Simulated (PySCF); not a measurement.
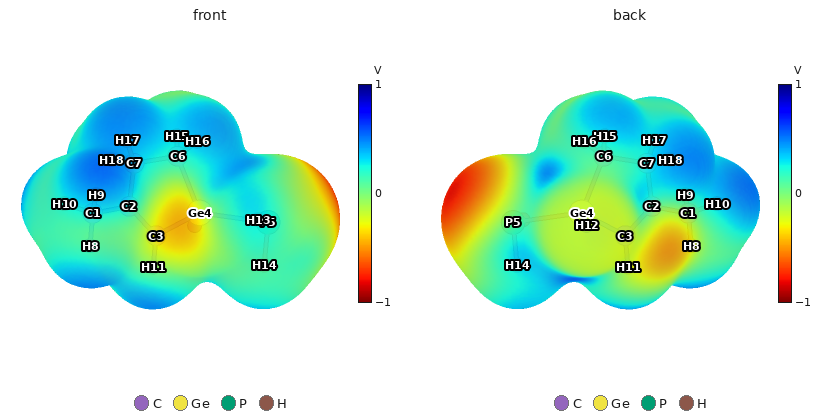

Figure. C5H11GeP. The molecular electrostatic potential painted on the density surface at 0.001 e/bohr³, seen from the front and from behind; red is negative and blue positive.

Geometry: GFN2-xTB.

Method: CAM-B3LYP/def2-SVPD, SCF density, gas phase in PySCF.

```xyz
18

C    -2.2388   -1.2532    0.1759
C    -0.9708   -0.5092   -0.0986
C     0.2109   -1.0821   -0.3030
Ge    1.6023    0.2616   -0.5779
P     3.4868    0.2085    0.7740
C     0.2804    1.6742   -0.0958
C    -1.0855    0.9918   -0.1972
H    -2.0810   -2.3280    0.1364
H    -2.6201   -0.9917    1.1633
H    -3.0006   -0.9808   -0.5540
H     0.3370   -2.1525   -0.2704
H     2.0493    0.3502   -2.0362
H     2.7445   -0.2333    1.8593
H     3.8006   -1.0884    0.3925
H     0.3234    2.5678   -0.7144
H     0.4622    1.9907    0.9326
H    -1.7706    1.3629    0.5695
H    -1.5387    1.2178   -1.1675
```

**Where is the surface potential most negative and most positive?**

The most negative region (about −0.8 V) lies over P5, the most positive (about +0.5 V) over Ge4, H9 and H10.

**How polar is the molecule by this calculation?**

Its dipole moment is 1.61 D.

The TDDFT CAM-B3LYP/def2-SVPD run behind this (18 atoms in its input) took 99 s on one thread of Arm Neoverse V1, with a peak memory of 1.3 GiB. The host was shared, so the time is rough.
